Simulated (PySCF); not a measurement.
**Run report: C$_{2}$H$_{6}$Sn, geometry relaxation (part 1 of 4)**

System: C$_{2}$H$_{6}$Sn (Sn(vinyl)H3).
Method: revTPSS/DZVP, RKS, dispersion D3(BJ) (PySCF 2.14.0).

The atoms were displaced at random from an optimised geometry.

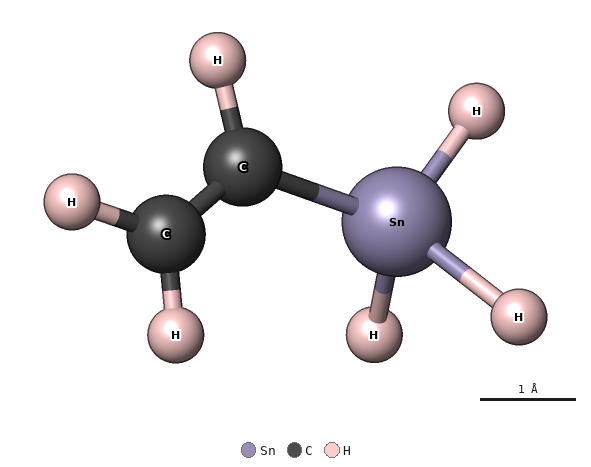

The input geometry (ball-and-stick view, seen at a tilt). Sticks mark near contacts.

## Key numbers

- outcome: converged
- total energy: −6103.207458 hartree
- dispersion energy: −0.006834 hartree
- basis functions: 76
- HOMO: −6.81 eV
- LUMO: −1.16 eV
- dipole moment: 0.71 D
- hardware: 1 thread of Intel Xeon @ 2.70GHz, 189 GiB of memory available, shared host
- wall time: 14 min
- peak memory: 0.76 GiB

## Remarks

The record of the run, not the program, notes: no relativistic term for heavy atoms.

## The input (run.py)
```python
from pyscf import gto, dft
from pyscf.geomopt.geometric_solver import kernel as optimise

mol = gto.M(
    atom='''
Sn      -0.269019       0.366589      -1.256729
C       -0.197907       0.278900       0.776149
C        0.347812      -0.583332       1.514570
H       -0.741798       1.103233       1.370343
H        0.804631      -1.435090       1.067907
H        0.312098      -0.666756       2.700911
H        1.406151       0.343761      -2.120883
H       -0.990202       1.630895      -1.868862
H       -0.936134      -1.018179      -2.130220
''',
    max_memory=1860,
    charge=0,
    basis='dzvp',
    verbose=3,
)

ks = dft.RKS(mol)
ks.xc = 'revtpss'
ks.disp = 'd3bj'
converged, mol_eq = optimise(ks, maxsteps=100)
print('converged:', converged)
print(mol_eq.tostring())

ks.reset(mol_eq)
mol = mol_eq
ks.kernel()
etot = ks.e_tot
print('E(%s) = %.9f' % ('REVTPSS', etot))
```

Launch command:
```bash
OMP_NUM_THREADS=1 python run.py
```

## What the program printed
```
#|     Arguments passed to driver run_optimizer():      |#
customengine              <pyscf.geomopt.geometric_solver.PySCFEngine object>
maxiter                   100
----------------------------------------------------------
Custom engine selected.
Bonds will be generated from interatomic distances less than 1.20 times sum of covalent radii
27 internal coordinates being used (instead of 27 Cartesians)
Internal coordinate system (atoms numbered from 1):
Distance 1-2
Distance 1-7
Distance 1-8
Distance 1-9
Distance 2-3
Distance 2-4
Distance 3-5
Distance 3-6
Angle 2-1-7
Angle 2-1-8
Angle 2-1-9
Angle 7-1-8
Angle 7-1-9
Angle 8-1-9
Angle 1-2-4
Angle 3-2-4
Angle 2-3-6
Angle 5-3-6
Out-of-Plane 2-1-3-4
Out-of-Plane 3-2-5-6
Dihedral 7-1-2-3
Dihedral 7-1-2-4
Dihedral 8-1-2-3
Dihedral 8-1-2-4
Dihedral 9-1-2-3
Dihedral 9-1-2-4
Dihedral 1-2-3-5
Dihedral 1-2-3-6
Dihedral 4-2-3-5
Dihedral 4-2-3-6
Translation-X 1-9
Translation-Y 1-9
Translation-Z 1-9
Rotation-A 1-9
Rotation-B 1-9
Rotation-C 1-9
<class 'geometric.internal.Distance'> : 8
<class 'geometric.internal.Angle'> : 10
<class 'geometric.internal.OutOfPlane'> : 2
<class 'geometric.internal.Dihedral'> : 10
<class 'geometric.internal.TranslationX'> : 1
<class 'geometric.internal.TranslationY'> : 1
<class 'geometric.internal.TranslationZ'> : 1
<class 'geometric.internal.RotationA'> : 1
<class 'geometric.internal.RotationB'> : 1
<class 'geometric.internal.RotationC'> : 1
> ===== Optimization Info: ====
> Job type: Energy minimization
> Maximum number of optimization cycles: 100
> Initial / maximum trust radius (Angstrom): 0.100 / 0.300
> Convergence Criteria:
> Will converge when all 5 criteria are reached:
>  |Delta-E| < 1.00e-06
>  RMS-Grad  < 3.00e-04
>  Max-Grad  < 4.50e-04
>  RMS-Disp  < 1.20e-03
>  Max-Disp  < 1.80e-03
> === End Optimization Info ===

Geometry optimization cycle 1
Cartesian coordinates (Angstrom)
 Atom        New coordinates             dX        dY        dZ
  Sn  -0.269019   0.366589  -1.256729    0.000000  0.000000  0.000000
   C  -0.197907   0.278900   0.776149    0.000000  0.000000  0.000000
   C   0.347812  -0.583332   1.514570    0.000000  0.000000  0.000000
   H  -0.741798   1.103233   1.370343    0.000000 -0.000000  0.000000
   H   0.804631  -1.435090   1.067907   -0.000000  0.000000  0.000000
   H   0.312098  -0.666756   2.700911    0.000000  0.000000  0.000000
   H   1.406151   0.343761  -2.120883    0.000000  0.000000  0.000000
   H  -0.990202   1.630895  -1.868862    0.000000  0.000000  0.000000
   H  -0.936134  -1.018179  -2.130220    0.000000  0.000000  0.000000

WARN: Mole.unit (angstrom) is changed to Bohr

converged SCF energy = -6103.16742167028
--------------- RKS_Scanner gradients ---------------
         x                y                z
0 Sn    -0.0494937508     0.0497919890     0.0461763800
1 C     0.0694248802    -0.1093357287    -0.0034132729
2 C    -0.0414392864     0.0888079013    -0.1067553463
3 H    -0.0123079081     0.0156328441     0.0220011482
4 H    -0.0154077198     0.0180466150     0.0041719820
5 H    -0.0004447140    -0.0110079904     0.0467403519
6 H     0.0202794074    -0.0022159411    -0.0169810380
7 H     0.0276926979    -0.0476191063     0.0169485444
8 H     0.0017022963    -0.0021094428    -0.0088871617
----------------------------------------------
cycle 1: E = -6103.16742167  dE = -6103.17  norm(grad) = 0.229623
Step    0 : Gradient = 7.654e-02/1.449e-01 (rms/max) Energy = -6103.1674216703
Hessian Eigenvalues: 2.30000e-02 2.30000e-02 2.55574e-02 ... 2.84787e-01 3.79000e-01 7.97974e-01

Geometry optimization cycle 2
Cartesian coordinates (Angstrom)
 Atom        New coordinates             dX        dY        dZ
  Sn  -0.252107   0.367332  -1.326319    0.016912  0.000743 -0.069590
   C  -0.229974   0.315412   0.816112   -0.032067  0.036512  0.039963
   C   0.368104  -0.652904   1.517240    0.020292 -0.069572  0.002670
   H  -0.753141   1.122412   1.364861   -0.011343  0.019179 -0.005482
   H   0.907581  -1.546316   1.192397    0.102950 -0.111226  0.124490
   H   0.317161  -0.656905   2.622540    0.005063  0.009851 -0.078371
   H   1.364913   0.335824  -2.041644   -0.041238 -0.007937  0.079239
   H  -1.041362   1.772387  -1.991739   -0.051160  0.141492 -0.122877
   H  -0.945835  -1.036784  -2.100340   -0.009701 -0.018605  0.029880
converged SCF energy = -6103.20149128171
--------------- RKS_Scanner gradients ---------------
         x                y                z
0 Sn    -0.0084206213     0.0017348262     0.0167707532
1 C     0.0054041269    -0.0073462234     0.0045408290
2 C    -0.0015013789     0.0107334248    -0.0307320070
3 H    -0.0051925794     0.0075227435     0.0036996674
4 H     0.0013234894    -0.0051167841     0.0144246493
5 H     0.0010201387    -0.0053872502     0.0052585764
6 H     0.0032862492    -0.0021809221    -0.0059065046
7 H     0.0008030856     0.0001338654    -0.0035677524
8 H     0.0032785961    -0.0000957450    -0.0044860491
----------------------------------------------
cycle 2: E = -6103.20149128  dE = -0.0340696  norm(grad) = 0.0447947
Step    1 : Displace = 1.089e-01/1.962e-01 (rms/max) Trust = 1.000e-01 (=) Grad = 1.493e-02/3.259e-02 (rms/max) E (change) = -6103.2014912817 (-3.407e-02) Quality = 0.806
Hessian Eigenvalues: 2.30000e-02 2.30057e-02 2.55582e-02 ... 2.80618e-01 3.81250e-01 7.66969e-01

Geometry optimization cycle 3
Cartesian coordinates (Angstrom)
 Atom        New coordinates             dX        dY        dZ
  Sn  -0.211923   0.335961  -1.348224    0.040184 -0.031371 -0.021905
   C  -0.240887   0.317000   0.823208   -0.010913  0.001587  0.007096
   C   0.348530  -0.643066   1.573368   -0.019573  0.009838  0.056127
   H  -0.756715   1.120206   1.331302   -0.003575 -0.002206 -0.033559
   H   0.843593  -1.427186   0.987221   -0.063987  0.119131 -0.205176
   H   0.362085  -0.700787   2.653301    0.044924 -0.043882  0.030761
   H   1.384442   0.326990  -1.957492    0.019529 -0.008834  0.084152
   H  -1.030328   1.768017  -1.980095    0.011034 -0.004370  0.011644
   H  -0.963610  -1.076407  -2.029702   -0.017775 -0.039623  0.070638
converged SCF energy = -6103.2028594797
--------------- RKS_Scanner gradients ---------------
         x                y                z
0 Sn     0.0094337463    -0.0046436598    -0.0008724992
1 C    -0.0020320698     0.0039600969    -0.0056812393
2 C    -0.0002930537     0.0006861232     0.0326407380
3 H     0.0046196900    -0.0075614039    -0.0033198847
4 H    -0.0028966941     0.0042664864    -0.0126483825
5 H     0.0009815244    -0.0016376260    -0.0061182546
6 H    -0.0091518442    -0.0008891982     0.0014881290
7 H    -0.0025443806     0.0052484597    -0.0039927656
8 H     0.0018896382     0.0005724338    -0.0015037359
----------------------------------------------
cycle 3: E = -6103.20285948  dE = -0.0013682  norm(grad) = 0.041103
Step    2 : Displace = 9.888e-02/2.455e-01 (rms/max) Trust = 1.414e-01 (+) Grad = 1.370e-02/3.265e-02 (rms/max) E (change) = -6103.2028594797 (-1.368e-03) Quality = 0.223
Hessian Eigenvalues: 2.29990e-02 2.30043e-02 2.55290e-02 ... 3.77824e-01 3.96062e-01 7.66998e-01

Geometry optimization cycle 4
Cartesian coordinates (Angstrom)
 Atom        New coordinates             dX        dY        dZ
  Sn  -0.218104   0.344265  -1.358025   -0.006180  0.008304 -0.009800
   C  -0.237563   0.307770   0.801129    0.003324 -0.009229 -0.022079
   C   0.354325  -0.655530   1.536016    0.005795 -0.012464 -0.037352
   H  -0.755120   1.113830   1.322389    0.001595 -0.006375 -0.008912
   H   0.885138  -1.493543   1.075233    0.041545 -0.066358  0.088012
   H   0.330153  -0.650334   2.626421   -0.031932  0.050453 -0.026880
   H   1.405032   0.348415  -1.973585    0.020590  0.021425 -0.016093
   H  -1.038795   1.769789  -1.945764   -0.008467  0.001772  0.034331
   H  -0.990089  -1.063990  -2.030684   -0.026479  0.012417 -0.000983
converged SCF energy = -6103.20597825618
--------------- RKS_Scanner gradients ---------------
         x                y                z
0 Sn     0.0013793436    -0.0009069504     0.0022167897
1 C    -0.0017797810     0.0030920400     0.0003137753
2 C     0.0006289617    -0.0005781205     0.0047005138
3 H     0.0007275100    -0.0013298523    -0.0012816517
4 H     0.0002798840    -0.0008574649    -0.0010685655
5 H     0.0002337977    -0.0003786718    -0.0017652891
6 H    -0.0016939856    -0.0005603245    -0.0005515423
7 H    -0.0006703921     0.0014854455    -0.0015315159
8 H     0.0009021490     0.0000286146    -0.0010301924
----------------------------------------------
cycle 4: E = -6103.20597826  dE = -0.00311878  norm(grad) = 0.00792882
Step    3 : Displace = 5.154e-02/1.178e-01 (rms/max) Trust = 4.944e-02 (-) Grad = 2.643e-03/4.778e-03 (rms/max) E (change) = -6103.2059782562 (-3.119e-03) Quality = 0.997
Hessian Eigenvalues: 2.29990e-02 2.30030e-02 2.55283e-02 ... 3.73353e-01 4.13249e-01 7.70705e-01

Geometry optimization cycle 5
Cartesian coordinates (Angstrom)
 Atom        New coordinates             dX        dY        dZ
  Sn  -0.215418   0.341857  -1.369031    0.002686 -0.002408 -0.011006
   C  -0.234905   0.299393   0.788002    0.002659 -0.008377 -0.013127
   C   0.353211  -0.658294   1.530278   -0.001114 -0.002764 -0.005738
   H  -0.753257   1.107857   1.311023    0.001862 -0.005974 -0.011366
   H   0.895131  -1.496614   1.087582    0.009993 -0.003070  0.012349
   H   0.319962  -0.637258   2.623308   -0.010190  0.013076 -0.003113
   H   1.419360   0.357088  -1.971664    0.014328  0.008674  0.001921
   H  -1.040720   1.769853  -1.923666   -0.001925  0.000063  0.022098
   H  -1.009179  -1.062621  -2.022986   -0.019091  0.001369  0.007698
converged SCF energy = -6103.20614337904
--------------- RKS_Scanner gradients ---------------
         x                y                z
0 Sn    -0.0004150913     0.0000614946     0.0010651357
1 C    -0.0005012078     0.0006618497    -0.0003135262
2 C     0.0001536890    -0.0010298885     0.0004236088
3 H     0.0001456648     0.0000485815    -0.0000921019
4 H     0.0002051701     0.0000176362    -0.0000657916
5 H     0.0000033656     0.0002041163     0.0001040474
6 H     0.0003601230    -0.0001523726    -0.0004794792
7 H    -0.0001530902     0.0002337459    -0.0003546626
8 H     0.0002064827    -0.0000507362    -0.0002832441
----------------------------------------------
cycle 5: E = -6103.20614338  dE = -0.000165123  norm(grad) = 0.00205068
Step    4 : Displace = 1.613e-02/2.196e-02 (rms/max) Trust = 6.992e-02 (+) Grad = 6.836e-04/1.145e-03 (rms/max) E (change) = -6103.2061433790 (-1.651e-04) Quality = 1.151
Hessian Eigenvalues: 2.29383e-02 2.30909e-02 2.55852e-02 ... 3.74710e-01 4.17665e-01 7.58836e-01

Geometry optimization cycle 6
Cartesian coordinates (Angstrom)
 Atom        New coordinates             dX        dY        dZ
  Sn  -0.213413   0.340129  -1.372008    0.002005 -0.001728 -0.002977
   C  -0.234008   0.300097   0.784797    0.000896  0.000704 -0.003205
   C   0.354531  -0.656592   1.526721    0.001320  0.001702 -0.003556
   H  -0.754387   1.107698   1.307884   -0.001130 -0.000159 -0.003140
   H   0.894373  -1.496739   1.085701   -0.000758 -0.000125 -0.001881
   H   0.318839  -0.636567   2.619525   -0.001123  0.000691 -0.003783
   H   1.420723   0.359509  -1.965231    0.001363  0.002421  0.006433
   H  -1.039637   1.768530  -1.917484    0.001082 -0.001322  0.006181
   H  -1.013471  -1.064138  -2.017518   -0.004292 -0.001517  0.005469
converged SCF energy = -6103.20615500538
--------------- RKS_Scanner gradients ---------------
         x                y                z
0 Sn     0.0003532523     0.0001165675     0.0000237445
1 C    -0.0001580033     0.0001784036    -0.0000199809
2 C     0.0002991897    -0.0004751315    -0.0002781237
3 H    -0.0000497757     0.0001565301     0.0000264526
4 H    -0.0000543810     0.0000322194     0.0001493849
5 H    -0.0000950265     0.0001573938    -0.0000676115
6 H    -0.0003744980     0.0000041212     0.0001000470
7 H     0.0000589870    -0.0001562837     0.0000828880
8 H     0.0000241358    -0.0000194558    -0.0000122388
----------------------------------------------
cycle 6: E = -6103.20615501  dE = -1.16263e-05  norm(grad) = 0.000931275
Step    5 : Displace = 4.906e-03/7.118e-03 (rms/max) Trust = 9.888e-02 (+) Grad = 3.104e-04/6.266e-04 (rms/max) E (change) = -6103.2061550054 (-1.163e-05) Quality = 0.862
Hessian Eigenvalues: 2.21874e-02 2.31240e-02 2.55322e-02 ... 3.78588e-01 4.25879e-01 7.39446e-01

Geometry optimization cycle 7
Cartesian coordinates (Angstrom)
 Atom        New coordinates             dX        dY        dZ
  Sn  -0.214081   0.340011  -1.372915   -0.000668 -0.000117 -0.000906
   C  -0.234010   0.299439   0.784564   -0.000002 -0.000658 -0.000233
   C   0.354689  -0.655985   1.527785    0.000158  0.000607  0.001064
   H  -0.755109   1.106504   1.307358   -0.000722 -0.001193 -0.000526
   H   0.895149  -1.495415   1.085796    0.000776  0.001324  0.000095
   H   0.319168  -0.637185   2.620638    0.000329 -0.000617  0.001113
   H   1.422478   0.359082  -1.965669    0.001754 -0.000428 -0.000438
   H  -1.039678   1.769675  -1.917764   -0.000041  0.001144 -0.000279
   H  -1.015453  -1.063651  -2.017839   -0.001981  0.000487 -0.000322
converged SCF energy = -6103.20615685826
--------------- RKS_Scanner gradients ---------------
         x                y                z
0 Sn    -0.0001359982     0.0000168379    -0.0000261690
1 C    -0.0000433542     0.0000142674    -0.0000571394
2 C     0.0000696008    -0.0000791124     0.0000759384
3 H     0.0000535404    -0.0000008264     0.0000195366
4 H    -0.0000578452     0.0000369045    -0.0000044876
5 H    -0.0000319258     0.0000210585    -0.0000164601
6 H     0.0001580113     0.0000275008    -0.0000445727
7 H    -0.0000160960    -0.0000319092     0.0000339481
8 H     0.0000078081    -0.0000104112     0.0000239962
----------------------------------------------
cycle 7: E = -6103.20615686  dE = -1.85288e-06  norm(grad) = 0.000286841
Step    6 : Displace = 1.437e-03/1.956e-03 (rms/max) Trust = 1.398e-01 (+) Grad = 9.561e-05/1.665e-04 (rms/max) E (change) = -6103.2061568583 (-1.853e-06) Quality = 0.878
Hessian Eigenvalues: 1.95459e-02 2.31000e-02 2.55636e-02 ... 3.72709e-01 4.35630e-01 7.35517e-01
```
